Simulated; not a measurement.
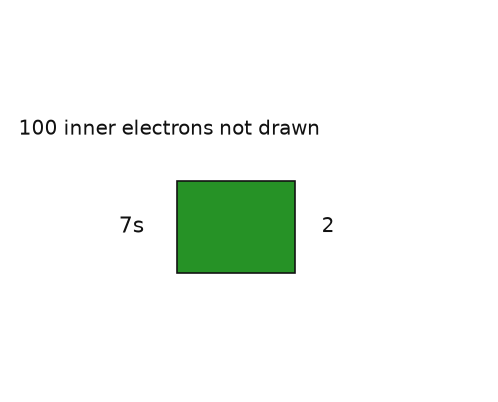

Fig. 1: The outer shells as the input fills them: a box for each of the 2l + 1 orbitals, shaded by the share of the shell that is filled, with the electron count at the right.

## Run report: No, atomic calculation

- system: atomic nobelium (No) in the configuration [Rn] 5f14 7s2.
- method: scalar-relativistic Kohn-Sham, PBE, spin-polarised, spherical densities, finite nucleus (the in-house radial solver)

**Input file**
```
Z 102
configuration [Rn] 5f14 7s2
relativity scalar-relativistic
functional pbe,pbe
spin polarised
nucleus finite rms 5.8989 fm
c 137.035999084
history 20
max_iterations 68
```

Energies in input and log are in hartree, lengths in bohr (the nuclear radius in fm).

Hardware: 1 thread of Intel Xeon, 108 GiB of memory available, shared host.

Launched within a batch (the task file carries these settings):
```bash
python <driver script> task.json out
```

**The program's output**
```
1s      1   1.0000       -5510.12003667
2s      1   1.0000       -1073.54096162
2p      1   3.0000        -854.64582344
3s      1   1.0000        -279.55565217
3p      1   3.0000        -220.17121788
3d      1   5.0000        -176.67328737
4s      1   1.0000         -75.19249094
4p      1   3.0000         -55.88198137
4d      1   5.0000         -39.30211805
4f      1   7.0000         -22.75198184
5s      1   1.0000         -17.34243124
5p      1   3.0000         -11.11434901
5d      1   5.0000          -5.38674204
5f      1   7.0000          -0.21408790
6s      1   1.0000          -2.33906196
6p      1   3.0000          -0.94231209
7s      1   1.0000          -0.15122379
1s      2   1.0000       -5510.12003667
2s      2   1.0000       -1073.54096162
2p      2   3.0000        -854.64582344
3s      2   1.0000        -279.55565217
3p      2   3.0000        -220.17121788
3d      2   5.0000        -176.67328737
4s      2   1.0000         -75.19249094
4p      2   3.0000         -55.88198137
4d      2   5.0000         -39.30211805
4f      2   7.0000         -22.75198184
5s      2   1.0000         -17.34243124
5p      2   3.0000         -11.11434901
5d      2   5.0000          -5.38674204
5f      2   7.0000          -0.21408790
6s      2   1.0000          -2.33906196
6p      2   3.0000          -0.94231209
7s      2   1.0000          -0.15122379
Etot -36541.653732776336
Ekin 45156.28633060862
Encl -94536.66524775572
Eh 13410.300021778834
Exc -571.5748374080749
err 1.1849226604780161e-08
it 20
```

**What the run reported**

```
                       quantity                value
                        outcome            converged
                   total energy  −36541.6537 hartree
                 kinetic energy   45156.2863 hartree
        electron–nucleus energy  −94536.6652 hartree
                 Hartree energy   13410.3000 hartree
    exchange–correlation energy  −571.574837 hartree
radius at density 0.001 e/bohr³            4.95 bohr
                 SCF iterations                   20
```

**What is odd here**

A numerical setting was moved from its usual value: mixing history nhist = 20. The program ran to the end, and its total energy equals that of the same run with the usual input (−36541.65373 hartree) within 10⁻⁵ hartree, so the oddity leaves no trace in it.

Time and hardware: of two timed runs behind this, the shorter took 0.38 s of wall time and the longer 0.44 s, on one thread of Intel Xeon Platinum 8559C. The machines were shared, so the times are rough.
